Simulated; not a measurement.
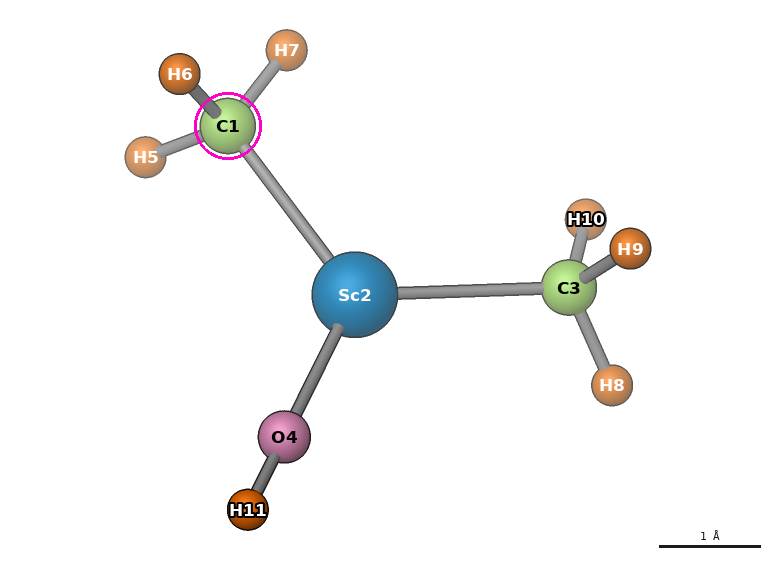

Orthographic view. Distant atoms are faded towards the background colour. The species is neutral and a spin singlet. The computed structure is the end point of a PBE0-D4/def2-TZVP optimisation.

> Which atoms are bonded to the circled atom?

The circled atom is C1; it is bonded to Sc2, H5, H6, H7.

> Which atom is nearest the viewer?

H11, 1.8 Å in front of the mean position.

> Of C1 and H6, which is nearer the viewer?

H6; the bond to C1 points away from the viewer, so it looks shorter than its 1.10 Å.

> What is the shortest path along bonds from the circled atom to H11?

C1–Sc2–O4–H11, 3 bonds; through space the two are 4.37 Å apart.

A run of the PBE0-D4/def2-TZVP relaxation behind this (11 atoms in its input) took 23 s of wall time on 4 threads of Arm Neoverse V2. The host was shared with other jobs. The program was a development build.
